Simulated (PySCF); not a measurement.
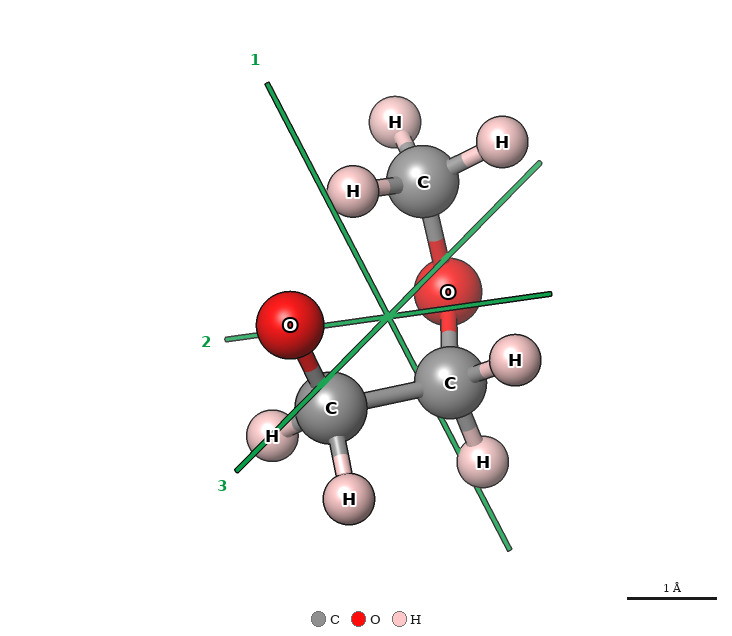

The three principal axes of inertia are drawn and numbered. Depth is shown by fading: the farther an atom, the more it takes the colour of the background. The species has charge −1 and is a spin singlet. Computed geometry: PBE0-D3(BJ)/def2-SVP optimisation. No frequency run is at hand to confirm it as a minimum. Masses are those of the most abundant isotopes; constants are for the rigid equilibrium geometry.

**Which line is the a axis (least moment of inertia), which b and which c?**

a is line 3, b is line 1, c is line 2; the moments are 58.8, 126, 167 u Å².

**Classify the rotor and give the rotational constants (MHz).**

An asymmetric top (C1): A = 8591, B = 4025, C = 3020 MHz. Ray's parameter κ is −0.64, nearer the prolate limit.

The PBE0-D3(BJ)/def2-SVP geometry optimisation behind this (12 atoms in its input) needed 20 s (wall time) on one thread (processor not recorded).
